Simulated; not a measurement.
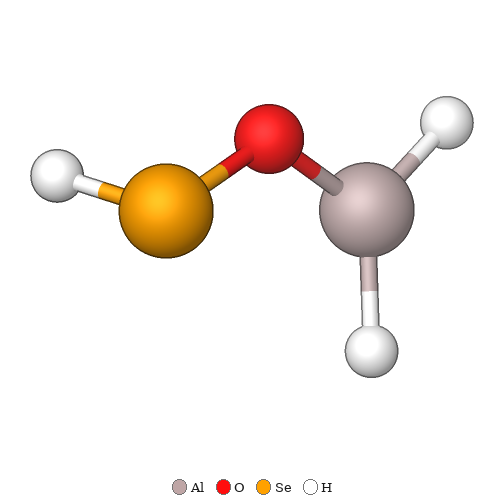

The geometry was computed by an optimisation with PBE0-D4/def2-TZVP. No frequency run is at hand to confirm it as a minimum.

Q: Give the formula.

A: AlH₃OSe, 6 atoms: 1 aluminium, 3 hydrogen, 1 oxygen and 1 selenium.

Q: How many atoms are distinct by symmetry?

A: 6: 1 Al, 1 O, 1 Se, 1 H, 1 H, 1 H.

Q: Which point group does it belong to?

A: C1.

The PBE0-D4/def2-TZVP relaxation behind this (6 atoms in its input) needed 2.4 min (wall time) on 2 threads of Arm Neoverse V1. The host was shared, so the time is rough. The program was a development build.
